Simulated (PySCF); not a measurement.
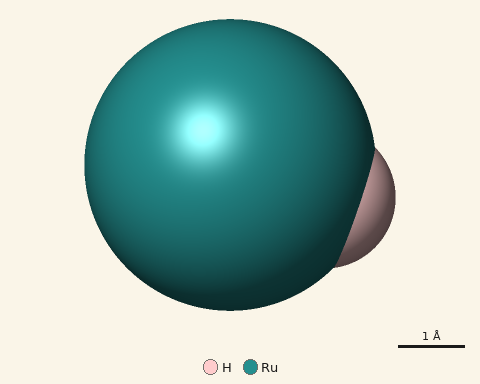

A diatomic species, drawn at its SCS-MP2/def2-TZVPPD (ROHF) bond length. Charge −1, triplet. Singly occupied orbitals: δ↑↑. Program: PySCF 2.14.0; H def2-TZVPPD, Ru def2-TZVPPD with ECP28; scalar-relativistic core potentials.

Give the equilibrium distance, the harmonic wavenumber and the dissociation energy to ground-configuration atoms with B97-3/def2-TZVPPD (UKS); BP86/def2-TZVPPD (UKS); CCSD/def2-TZVPPD (ROHF); HSE06/def2-TZVPPD (UKS); M06-2X/def2-TZVPPD (UKS); MP2/def2-TZVPPD (ROHF); PBE0/def2-TZVPPD (UKS); SCS-MP2/def2-TZVPPD (ROHF); r2SCAN/def2-TZVPPD (UKS).

The species is RuH(-).

| level | r_e (Å) | ω_e (cm⁻¹) | D_e (eV) |
| --- | --- | --- | --- |
| B97-3/def2-TZVPPD (UKS) | 1.578 | 1844 | 2.38 |
| BP86/def2-TZVPPD (UKS) | 1.571 | 1961 | 2.88 |
| CCSD/def2-TZVPPD (ROHF) | 1.572 | 1903 | 2.32 |
| HSE06/def2-TZVPPD (UKS) | 1.584 | 1832 | 2.43 |
| M06-2X/def2-TZVPPD (UKS) | 1.563 | 1808 | 2.29 |
| MP2/def2-TZVPPD (ROHF) | 1.501 | 2329 | 2.39 |
| PBE0/def2-TZVPPD (UKS) | 1.583 | 1835 | 2.45 |
| SCS-MP2/def2-TZVPPD (ROHF) | 1.519 | 2226 | 2.32 |
| r2SCAN/def2-TZVPPD (UKS) | 1.592 | 1848 | 2.63 |

The run warned: large T1 diagnostic. The determinant isn't a pure spin state (⟨S²⟩ up to 2.50).
